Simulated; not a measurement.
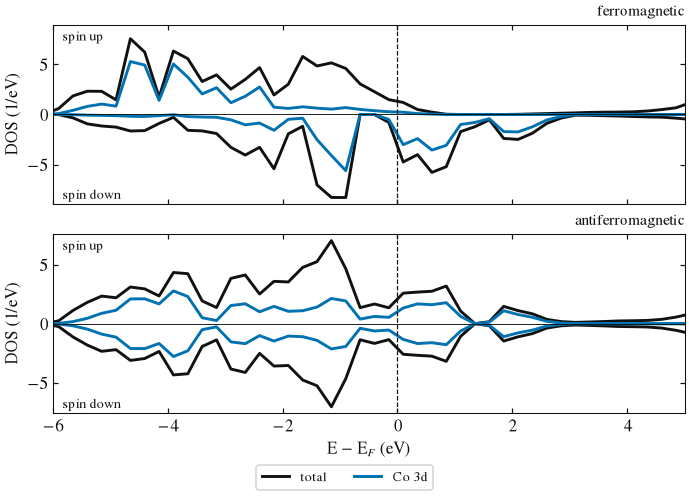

Spin-resolved densities of states of KCoS2, space group P2/c (No. 13), 8 atoms in the cell, a structure borrowed from another compound, in two magnetic states on the same cell (spin down negative; each from its own Fermi level). DFT with r2SCAN, PAW plane waves, spin-polarised, 4×2×4 k mesh, 500 eV cutoff.

> How does the magnetic order change the electronic structure?

Ferromagnetic: net moment 6.9 μB, local moments 7.1 μB in all, metal; antiferromagnetic: net moment 0.0 μB, local moments 6.7 μB in all, metal.

> Which of these states is lowest in energy?

The two lowest lie within 1 meV an atom, the ferromagnetic one lower, which is too close to call at this level.

The structure was built from a prototype or by substitution, so it need not be a known phase.

Cost: of two timed runs behind this (inputs of 8 atoms), the shorter took 2.3 min of wall time and the longer 3.5 min, on one thread (processor not recorded). The program was a development build.
